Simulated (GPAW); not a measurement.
# Eigenchannels: methylbenzenedithiol between two Pt chains

The transmission of methylbenzenedithiol between two Pt chains is taken apart here into eigenchannels, independent ways through the junction (PBE in GPAW, DZP basis). They are numbered by size at each energy, so that one number can stand for different waves at different energies. Spin–orbit coupling is left out. Both spins are treated alike.

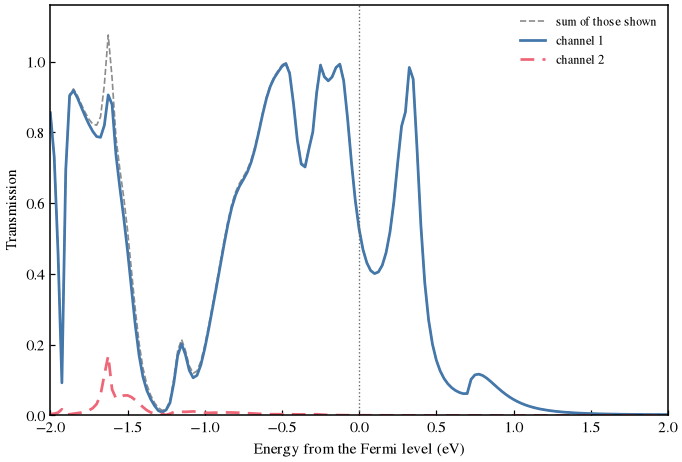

At the Fermi level channel 1, channel 2 and channel 3 pass 0.53, 0.00 and 0.00 of an electron wave for each spin; at low temperature practically all the current takes one of them.

Values given without a source come from calculations.

Run time: 12 min on 1 thread of Arm Neoverse N1, shared host (GPAW, transmission, PBE, LCAO, H6Pt16C7S2, 31 atoms, k-mesh 1×1×2, basis dzp, transverse mesh 1×1).
